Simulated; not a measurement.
# InP monolayer: modes against uniaxial strain along a, the zigzag direction, with the width clamped, part 2 of 2

Wanted: the shifts of the zone-centre modes of InP monolayer with strain.

DFT PBE, scalar-relativistic, plane waves, PAW; PAW set soft_1.

So far. Step 3 (Tight relaxation): The largest force component left is 3.5e-4 meV/Å, within the tolerances set.

### Step 4. Modes at rest

Phonons follow from the second derivative of the energy, found here by linear response.

The modes at rest are the reference of the series.

Input file input.yaml:

```yaml
crystal:
  lattice:
    - [4.2224802749, 0.0, 0.0]
    - [-2.1112401374, 3.6567751851, 0.0]
    - [0.0, 0.0, 24.8]
  atoms:
    - { symbol: In, position: [0.3333333333, 0.6666666667, 0.4131227579] }
    - { symbol: P, position: [0.6666666667, 0.3333333333, 0.393328855] }
  periodic: [true, true, false]
kpoints:
  mp_grid: { grid: [9, 9, 1] }
hamiltonian:
  xc: pbe
  pseudopotentials: { kind: paw, paw: { folder: soft_1 } }
scf:
  occupations: { method: fixed }
output:
  eigenvalues: true
phonons:
  method: dfpt
```

The run is started by

```sh
> dft run input.yaml --threads 4 --pin off --max-ram 16384MiB --backend cpu --events-out ev --progress --plain --runs-dir out
```

Numbers of over 12 decimals in the logs are rounded to 6 here.

What it wrote:

```text
[...]
Crystal: 2 atoms, lattice volume = 382.928 Å³
Basis set: ecut = 420 eV, 7445 PW (Γ), exchange–correlation on 60×60×360 points (8 copies of the dense FFT grid, shifted against one another)
Bands: 13, of which v1, the nominal top of the filled ones, is band 9 counted from 1 (8 counted from 0)
Symmetry: 6 space group operations
k-points: 25 of 81 (irreducible under 2 space group operations, time reversal used)
[...]
SCF iter   1: F=—  HF=-6353.862518 eV  |F-HF|=—  |Δ(HF+E_count)|=         —  Δρ=1.58e-2  dr2=2.50e0  ethr=3.10e-3  ⟨swp⟩=7.4  Hψ=2285  notcnv=0  defer=50
[...]
SCF iter  12: F=-6353.205383 eV  HF=-6353.205383 eV  |F-HF|=9.09e-12  |Δ(HF+E_count)|=  8.91e-11  Δρ=4.95e-8  dr2=3.20e-11  ethr=1.00e-12  ⟨swp⟩=22.0  Hψ=3664  notcnv=0
SCF 1 converged in 12 iterations: F = -6353.205383 eV  dr2 = 3.20e-11
[...]
DFPT response loops at Γ: preconditioner auto → none (the input reference at scf.mixing.eps_inf says where Resta's filter doesn't serve); β = 0.50; Broyden in place of MSR1
SCF converged after 12 iterations
Free energy (F): -6353.205383 eV
[...]
Internal energy: -6353.205383 eV  (E = F + TS)
E sigma→0 (E₀):  -6353.205383 eV
Fermi energy:    -5.152551 eV
[...]
--- Band table (eV; the first three rows and the last of 25) ---
  k-point 0: bands = [... 5 lower, -15.2166, -7.0977, -5.3696, -5.3696, -4.1164, -1.6056, -0.2140, -0.2140]
  k-point 1: bands = [... 5 lower, -15.1134, -7.1756, -6.2158, -5.5687, -3.3023, -1.4916 (-1.4918°), -0.3899, -0.0766]
  k-point 2: bands = [... 5 lower, -14.8172, -8.1483, -6.3760, -5.9956, -2.7403, -1.5258 (-1.5257°), -0.1613, 0.2576]
  k-point 24: bands = [... 5 lower, -14.1606, -9.6532, -7.2688, -5.6880, -2.5705, -0.7013 (-0.7013°), -0.0001, 0.8652]
  ° read free of the cell's end (the report's vacuum.weakly_bound_levels)
--- Phonons (Γ-DFPT): 4 representative perturbations + reference, on 25 of 81 k-points (Σ response iterations 16) ---
  k mesh reduced under 2 symmetry operations, with k and −k counted as one. Each operation leaves every solved perturbation unchanged. A smaller set is not used because it would not reduce the number of displacements times k-points to solve
  ASR residual: 8.839e-5 → 0.000e0 eV/Å²; symmetrization residual: 1.067e-5 eV/Å²
  ASR residual per site (eV/Å²): 5.59e-6 8.84e-5
  Γ frequencies (cm⁻¹): 0.00 0.00 0.00 129.86 333.47 333.47
  non-analytic LO–TO correction: not included (Born effective charges unavailable; polar crystals: no LO–TO splitting at Γ)
```

Wall time 16 s (4 threads of Arm Neoverse V2, shared host); peak memory 0.98 GiB.

This step gave:

```
sum-rule residual before enforcement                    : 8.84e-5 eV/Å²
point group                                             : 3m
highest optical mode at the zone centre (no LO-TO term) : 333.5 cm⁻¹
lowest optical zone-centre mode                         : 129.9 cm⁻¹
```

Without the LO-TO term. Patterns of degenerate modes are one choice out of their space. Modes at Γ, with each element's share of the kinetic energy:

```csv
mode,frequency (cm⁻¹),symmetry,In %,P %
1,0.0,acoustic,79,21
2,0.0,acoustic,79,21
3,0.0,acoustic,79,21
4,129.9,A1,21,79
5,333.5,E,21,79
6,333.5,E,21,79
```

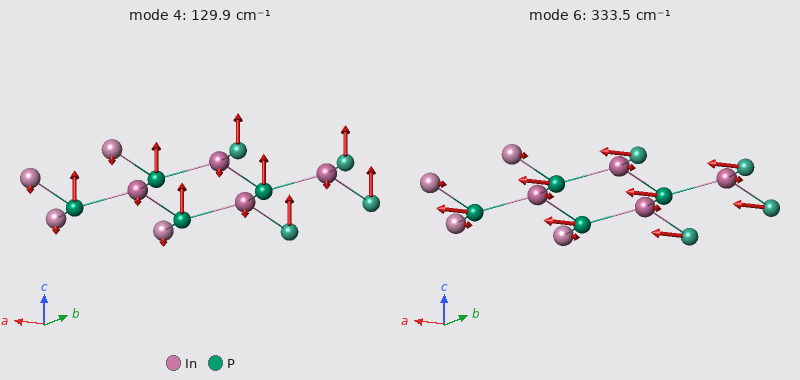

Displacement patterns of modes 4 and 6 at Γ; arrows are exaggerated. 2×2×1 cells are drawn. Some periodic images of atoms are drawn too.

Before it was imposed, the acoustic sum rule was missed by 8.8e-5 eV/Å². Small misses are needed for a sound result but don't prove that mesh and cutoff are converged. The lowest optical mode is real, 130 cm⁻¹.

### Step 5. Relaxation of a member: uniaxial strain of +5 % along a, the zigzag direction, with the width clamped

The cell takes a uniaxial strain of +5 % along a, the zigzag direction, with the width clamped. The cell is held, and the atoms relax in it.

input.yaml, the sections that differ from step 4:

```yaml
crystal:
  lattice:
    - [4.4336042885, 0.0, 0.0]
    - [-2.2168021443, 3.6567751851, 0.0]
    - [0.0, 0.0, 24.8]
  atoms:
    - { symbol: In, position: [0.3310224906, 0.6620449812, 0.4119559696] }
    - { symbol: P, position: [0.6689775094, 0.3379550188, 0.3944956433] }
  periodic: [true, true, false]
scf:
  occupations: { method: gaussian, width: 0.02 }
output:
  forces: true
  stress: true
  eigenvalues: true
relax:
  adjacent_minimum: "off"
  f_tol: 0.001
  max_steps: 60
# kpoints, hamiltonian: as in step 4
# phonons: removed
```

What it wrote:

```text
[...]
--- Relaxed structure (3 steps of the walk, 3 accepted, 0 SCFs on fresh bases) ---
  F+E_penalty+E_count = -6353.15190104 eV   max|allowed force component| = 8.475e-4 eV/Å
  cell:  # Å, volume = 402.0748 Å³
    - [4.4336042885, 3.0310921584162424e-11, 0.0]
    - [-2.216802144275, 3.656775, 0.0]
    - [0.0, 0.0, 24.8]
  atoms:
    - { symbol: In, position: [0.330523, 0.661045, 0.411746] }
    - { symbol: P, position: [0.669477, 0.338955, 0.394706] }
[key lines of the parts left out:]
SCF converged after 6 iterations
Free energy (F): -6353.151901 eV
Fermi energy:    -4.899689 eV
P = ½ c Tr σ = -1.4937 N/m
```

Wall time 12 s (4 threads); peak memory 0.66 GiB; 46 s of CPU time.

The steps of the relaxation:

```csv
step,energy less that of the first step (eV),largest force component (eV/Å)
1,0.0000,0.0616
2,-0.0003,0.0040
3,-0.0003,0.0008
```

Forces are held to the 2 operations that the run works with; a distortion that breaks them can't arise in this run.

Final coordinates:

```xyz
2
Lattice="4.4336 0.0000 0.0000 -2.2168 3.6568 0.0000 0.0000 0.0000 24.8000" Properties=species:S:1:pos:R:3
In    0.0000    2.4173   10.2113
P     2.2168    1.2395    9.7887
```

Numbers from this step:

| Property | Result |
| --- | --- |
| gap on the k-mesh | 0.4646 eV |
| area per atom | 8.106 Å² |

The largest force component left is 0.85 meV/Å.

### Step 6. Modes of this member: uniaxial strain of +5 % along a, the zigzag direction, with the width clamped

The zone-centre modes follow for uniaxial strain of +5 % along a, the zigzag direction, with the width clamped.

input.yaml, the sections that differ from step 5:

```yaml
crystal:
  lattice:
    - [4.4336042885, 0.0, 0.0]
    - [-2.2168021443, 3.6567751851, 0.0]
    - [0.0, 0.0, 24.8]
  atoms:
    - { symbol: In, position: [0.3305225689, 0.6610451378, 0.4117456426] }
    - { symbol: P, position: [0.6694774311, 0.3389548622, 0.3947059703] }
  periodic: [true, true, false]
scf:
  occupations: { method: fixed }
output:
  eigenvalues: true
phonons:
  method: dfpt
# kpoints, hamiltonian: as in step 5
# relax: removed
```

What it wrote:

```text
zone centre: on kpoints.mp_grid the ground state, and the responses unless they are solved on pairs of k-points, stand on 25 of the mesh's 81 k-points, reduced under 2 symmetry operations, with k and −k counted as one. Each operation leaves every solved displacement unchanged or reverses it
[...]
Crystal: 2 atoms, lattice volume = 402.075 Å³
Basis set: ecut = 420 eV, 7873 PW (Γ), exchange–correlation on 60×60×360 points (8 copies of the dense FFT grid, shifted against one another)
Bands: 13, of which v1, the nominal top of the filled ones, is band 9 counted from 1 (8 counted from 0)
Symmetry: 2 space group operations
k-points: 25 of 81 (time reversal used)
[...]
SCF iter   1: F=—  HF=-6353.784769 eV  |F-HF|=—  |Δ(HF+E_count)|=         —  Δρ=1.52e-2  dr2=2.41e0  ethr=3.10e-3  ⟨swp⟩=6.8  Hψ=2218  notcnv=0  defer=50
[...]
SCF iter  11: F=-6353.151901 eV  HF=-6353.151901 eV  |F-HF|=2.00e-11  |Δ(HF+E_count)|=  3.09e-11  Δρ=3.96e-8  dr2=8.07e-12  ethr=1.00e-12  ⟨swp⟩=23.0  Hψ=3731  notcnv=0
SCF 1 converged in 11 iterations: F = -6353.151901 eV  dr2 = 8.07e-12
[...]
SCF converged after 11 iterations
Free energy (F): -6353.151901 eV
[...]
Internal energy: -6353.151901 eV  (E = F + TS)
E sigma→0 (E₀):  -6353.151901 eV
Fermi energy:    -5.132277 eV
[...]
--- Band table (eV; the first three rows and the last of 25) ---
  k-point 0: bands = [... 5 lower, -15.0840, -6.9498, -5.7022, -5.4140, -4.6677, -1.5078 (-1.5080°), -0.5347, -0.3330]
  k-point 1: bands = [... 5 lower, -14.9840, -7.1044, -6.2241, -5.8953, -3.7972, -1.4480 (-1.4481°), -0.5253, -0.1385]
  k-point 2: bands = [... 5 lower, -14.6980, -8.1474, -6.3100, -6.2436, -3.2633, -1.5428 (-1.5428°), -0.2674, 0.1719]
  k-point 24: bands = [... 5 lower, -14.1900, -9.6958, -7.2187, -5.6487, -2.5862, -0.9578, -0.0078, 0.8009]
  ° read free of the cell's end (the report's vacuum.weakly_bound_levels)
[...]
ASR residual: 7.119e-5 → 0.000e0 eV/Å²; symmetrization residual: 1.872e-5 eV/Å²
  ASR residual per site (eV/Å²): 7.12e-5 5.23e-5
  Γ frequencies (cm⁻¹): 0.00 0.00 0.00 115.75 298.89 309.53
[...]
```

The job ended after 23 s (4 threads; peak memory 1 GiB).

This step gave:

* sum-rule residual before enforcement: 7.12e-5 eV/Å²
* point group: m
* highest optical mode at the zone centre (no LO-TO term): 309.5 cm⁻¹
* lowest optical zone-centre mode: 115.8 cm⁻¹

Without the LO-TO term. Patterns of degenerate modes are one choice out of their space. The modes at Γ (shares of kinetic energy by element, %):

| mode | frequency (cm⁻¹) | symmetry | In % | P % |
| --- | --- | --- | --- | --- |
| 1 | 0.0 | acoustic | 79 | 21 |
| 2 | 0.0 | acoustic | 79 | 21 |
| 3 | 0.0 | acoustic | 79 | 21 |
| 4 | 115.8 | A' | 21 | 79 |
| 5 | 298.9 | A'' | 21 | 79 |
| 6 | 309.5 | A' | 21 | 79 |

The lowest optical mode is real, 116 cm⁻¹, and the highest lies at 309.5 cm⁻¹.

For the highest optical mode at the zone centre (no LO-TO term), step 4 gave 333 cm⁻¹; this run, with strain 5 %, gives 310 cm⁻¹ (-7 %).

### Step 7. Relaxation of a member: uniaxial strain of -3 % along a, the zigzag direction, with the width clamped

The cell takes a uniaxial strain of -3 % along a, the zigzag direction, with the width clamped. The cell is held, and the atoms relax in it.

input.yaml, the sections that differ from step 6:

```yaml
crystal:
  lattice:
    - [4.0958058668, 0.0, 0.0]
    - [-2.0479029334, 3.6567751851, 0.0]
    - [0.0, 0.0, 24.8]
  atoms:
    - { symbol: In, position: [0.334642064, 0.6692841281, 0.4138853925] }
    - { symbol: P, position: [0.665357936, 0.3307158719, 0.3925662204] }
  periodic: [true, true, false]
scf:
  occupations: { method: gaussian, width: 0.02 }
output:
  forces: true
  stress: true
  eigenvalues: true
relax:
  adjacent_minimum: "off"
  f_tol: 0.001
  max_steps: 60
# kpoints, hamiltonian: as in step 6
# phonons: removed
```

What it wrote:

```text
[...]
Crystal: 2 atoms, lattice volume = 371.441 Å³
Basis set: ecut = 420 eV, 7153 PW (Γ), exchange–correlation on 60×60×360 points (8 copies of the dense FFT grid, shifted against one another)
Bands: 13, of which v1, the nominal top of the filled ones, is band 9 counted from 1 (8 counted from 0)
Symmetry: 2 space group operations
[...]
° read free of the cell's end (the report's vacuum.weakly_bound_levels)
--- Relaxed structure (4 steps of the walk, 4 accepted, 0 SCFs on fresh bases) ---
  F+E_penalty+E_count = -6353.18460256 eV   max|allowed force component| = 2.159e-5 eV/Å
  cell:  # Å, volume = 371.4405 Å³
    - [4.0958058668, 0.0, 0.0]
    - [-2.0479029334, 3.6567751851, 0.0]
    - [0.0, 0.0, 24.8]
  atoms:
    - { symbol: In, position: [0.335327, 0.670655, 0.414298] }
    - { symbol: P, position: [0.664673, 0.329345, 0.392154] }
[key lines of the parts left out:]
SCF converged after 5 iterations
Free energy (F): -6353.184603 eV
Fermi energy:    -4.431973 eV
P = ½ c Tr σ = 1.0242 N/m
```

It took 13 s on 4 threads; peak memory 0.63 GiB.

Relaxation path:

| step | energy less that of the first step (eV) | largest force component (eV/Å) |
| --- | --- | --- |
| 1 | 0.0000 | 0.1111 |
| 2 | -0.0009 | 0.0152 |
| 3 | -0.0009 | 0.0014 |
| 4 | -0.0009 | 0.0000 |

The run keeps the 2 symmetry operations that it works with, so distortions that break them were not tested.

The atoms that moved most (Å):

```
atom     dx      dy      dz  length
 In1  0.000   0.005   0.010   0.011
  P2  0.000  -0.005  -0.010   0.011
```

The relaxed structure:

```
In P
1.0
     4.09581    0.00000    0.00000
    -2.04790    3.65678    0.00000
     0.00000    0.00000   24.80000
In P
1 1
Cartesian
  0.0000 2.4524 10.2746
  2.0479 1.2043 9.7254
```

This step gave:

```
gap on the k-mesh : 1.309 eV
area per atom     : 7.489 Å²
```

The largest force component left is 0.022 meV/Å.

### Step 8. Zone-centre modes of the member: uniaxial strain of -3 % along a, the zigzag direction, with the width clamped

The zone-centre modes follow for uniaxial strain of -3 % along a, the zigzag direction, with the width clamped.

input.yaml, the sections that differ from step 7:

```yaml
crystal:
  lattice:
    - [4.0958058668, 0.0, 0.0]
    - [-2.0479029334, 3.6567751851, 0.0]
    - [0.0, 0.0, 24.8]
  atoms:
    - { symbol: In, position: [0.3353274064, 0.6706548128, 0.4142979084] }
    - { symbol: P, position: [0.6646725936, 0.3293451872, 0.3921537045] }
  periodic: [true, true, false]
scf:
  occupations: { method: fixed }
output:
  eigenvalues: true
phonons:
  method: dfpt
# kpoints, hamiltonian: as in step 7
# relax: removed
```

What it wrote:

```text
[...]
Crystal: 2 atoms, lattice volume = 371.441 Å³
Basis set: ecut = 420 eV, 7153 PW (Γ), exchange–correlation on 60×60×360 points (8 copies of the dense FFT grid, shifted against one another)
Bands: 13, of which v1, the nominal top of the filled ones, is band 9 counted from 1 (8 counted from 0)
Symmetry: 2 space group operations
k-points: 25 of 81 (time reversal used)
[...]
k-point 2: bands = [... 5 lower, -14.8694, -8.1580, -6.4521, -5.7221, -2.4984, -1.4241 (-1.4241°), -0.1504, 0.3132]
  k-point 24: bands = [... 5 lower, -14.1087, -9.5765, -7.2655, -5.7084, -2.5794, -0.5252 (-0.5252°), -0.0121, 0.9045]
  ° read free of the cell's end (the report's vacuum.weakly_bound_levels)
[...]
ASR residual: 1.177e-4 → 0.000e0 eV/Å²; symmetrization residual: 7.963e-6 eV/Å²
  ASR residual per site (eV/Å²): 1.18e-4 7.68e-5
  Γ frequencies (cm⁻¹): 0.00 0.00 0.00 143.26 346.13 347.66
[...]
[key lines of the parts left out:]
SCF converged after 11 iterations
Free energy (F): -6353.184603 eV
Fermi energy:    -5.086586 eV
```

Run time: 20 s. Hardware: 4 threads; peak memory 0.96 GiB; 72 s of CPU time.

Numbers from this step:

```
sum-rule residual before enforcement                    : 1.18e-4 eV/Å²
highest optical mode at the zone centre (no LO-TO term) : 347.7 cm⁻¹
lowest optical zone-centre mode                         : 143.3 cm⁻¹
```

Without the LO-TO term. Patterns of degenerate modes are one choice out of their space. Modes at Γ, with each element's share of the kinetic energy:

```csv
mode,frequency (cm⁻¹),symmetry,In %,P %
1,0.0,acoustic,79,21
2,0.0,acoustic,79,21
3,0.0,acoustic,79,21
4,143.3,A',21,79
5,346.1,A'',21,79
6,347.7,A',21,79
```

The lowest optical mode is real, 143 cm⁻¹, and the highest lies at 347.7 cm⁻¹.

Between step 4 and this run (strain -3 %) the value for the highest optical mode at the zone centre (no LO-TO term) moves from 333 cm⁻¹ to 348 cm⁻¹ (+4 %).

### Step 9. The series together

The members are set side by side, also those not shown above.

Energies are extrapolated to zero smearing, and E0 is that at rest; the cell is clamped and the atoms are relaxed. State of the crystal along the series:

```
strain (%)  E - E0 (meV/atom)  gap on mesh (eV)
        -3              10.39             1.309
        -2              4.586             1.272
        -1              1.137             1.155
         0                  0             1.036
         1              1.118            0.9174
         2               4.43            0.7996
         3               9.86             0.684
         4              17.33             0.573
         5              26.74            0.4646
```

Optical modes are counted from below at rest and tracked from member to member by their patterns, and modes that stay within 0.3 cm⁻¹ of each other stand once; labels, where given, are those at rest, then, where named, those of the strained cell; the cell is clamped and the atoms are relaxed. Optical modes along the series:

| strain (%) | optical mode 1 A1 to A' (cm⁻¹) | optical mode 2 E to A'' single part (cm⁻¹) | optical mode 3 E to A' single part (cm⁻¹) |
| --- | --- | --- | --- |
| -3 | 143.3 | 346.1 | 347.7 |
| -2 | 138.5 | 342.6 | 343 |
| -1 | 134 | 338.4 | 338.3 |
| 0 | 129.9 | 333.5 | 333.5 |
| 1 | 126.1 | 327.9 | 328.6 |
| 2 | 122.7 | 321.6 | 323.8 |
| 3 | 119.8 | 314.6 | 319.1 |
| 4 | 117.7 | 307 | 314.2 |
| 5 | 115.8 | 298.9 | 309.5 |

Value and slope at zero strain of a cubic (a lower polynomial where under five rows exist) through the rows within 2 % of rest. Slopes at rest:

```
                               mode  frequency (cm⁻¹)  shift per percent of strain (cm⁻¹)
            optical mode 1 A1 to A'             129.9                               -3.98
optical mode 2 E to A'' single part             333.5                               -5.27
 optical mode 3 E to A' single part             333.5                               -4.81
```

### Step 10. Results

- members: 9
- highest optical mode at the zone centre (no LO-TO term), at rest: 333.5 cm⁻¹
- optical mode 1 A1 to A', shift per percent: -3.98 cm⁻¹
- optical mode 2 E to A'' single part, shift per percent: -5.27 cm⁻¹
- optical mode 3 E to A' single part, shift per percent: -4.81 cm⁻¹

**Reading.** The strain lowers the symmetry: the level at 333.5 cm⁻¹ splits, into 298.9 and 309.5 cm⁻¹ at +5 %. The fastest shift in the table of slopes is -5.3 cm⁻¹ for each percent (optical mode 2 E to A'' single part). The width is clamped, so the contraction across the strain that a free sheet shows is left out. These are harmonic frequencies at zero temperature: anharmonic shifts, linewidths and thermal expansion are left out. The starting cell was built on a prototype and not taken from a measurement. Only the zone centre was solved, so an instability at another wavevector cannot show here. In a sheet the LO-TO splitting vanishes at the zone centre, so no such term is missing here.

[Logs are printed without paths, hosts, clocks, repeated set-up lines and the standing remarks that a program may print on its own settings, such as how far it seeks lower states.]

[Hosts, paths, dates, database ids (printed as entryN), source tags and the programs' standing remarks are cut or masked in the printed files.]
